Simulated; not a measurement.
# Single-point calculation, with input and output: GeH2BrF

The run: single-point calculation of GeH2BrF, SMILES FBr.[GeH2]. Method and program: HF/6-31G*, RHF.

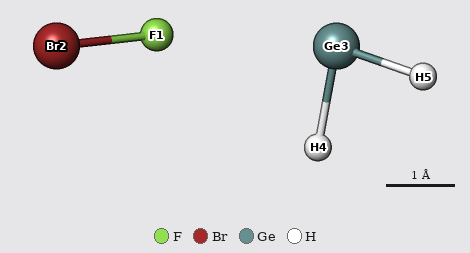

Figure 1. The input geometry (ball-and-stick view, seen at a tilt; atoms are numbered from 1 in the order of the input). Sticks mark near contacts. Bond lengths as drawn: Br–F 1.80 Å and Ge–H 1.59 Å.

Results in brief

- outcome: converged
- total energy: −4747.642230 hartree
- basis functions: 89
- SCF solution under orbital rotations: stable
- hardware: 1 thread of Intel Xeon @ 2.50GHz (Skylake/Cascade Lake), 189 GiB of memory available, shared host
- wall time: 5.1 s
- peak memory: 0.16 GiB

The input
```yaml
basis:
  gaussian:
    orbitals: "6-31G*"
crystal:
  periodic: [false, false, false]
  atoms:
    - symbol: F
      position_ang: [0.000000, 0.000000, -0.899970]
    - symbol: Br
      position_ang: [0.000000, 0.000000, 0.899970]
    - symbol: Ge
      position_ang: [0.143360, 2.392960, -2.514850]
    - symbol: H
      position_ang: [1.681210, 1.992350, -2.384220]
    - symbol: H
      position_ang: [0.546520, 3.822470, -3.094690]
total_charge: 0
hamiltonian:
  xc: hf
```

Launched with:
```bash
dft run job.yaml --threads 1 --pin off --max-ram 2610MiB --events-out events.jsonl --progress --plain --runs-dir runs
```

Log
```
Functional definition: HF
  name "HF"
  exchange = exact_x
  correlation = 0
832 factors; integrals over basis functions are off by at most 6.6e-4 eV
mean field evaluation 1: about -129188.8503 eV, gradient 1.9e1 eV
mean field evaluation 2: about -129188.8722 eV, gradient 1.9e1 eV
mean field evaluation 4: about -129189.8996 eV, gradient 2.4e0 eV
mean field evaluation 8: about -129189.9263 eV, gradient 1.4e-1 eV
mean field -129189.92646574 eV, -4747.6422295386 hartree, gradient 2.2e-5 eV, S^2 0.000000; 0 other end points of the search recorded, 0 dependent functions left out
reference -129189.92646574 eV, -4747.6422295386 hartree; 39, 39 occupied and 50, 50 virtual orbitals, 832 factors
Total energy: -129189.92646574 eV, -4747.6422295386 hartree
```
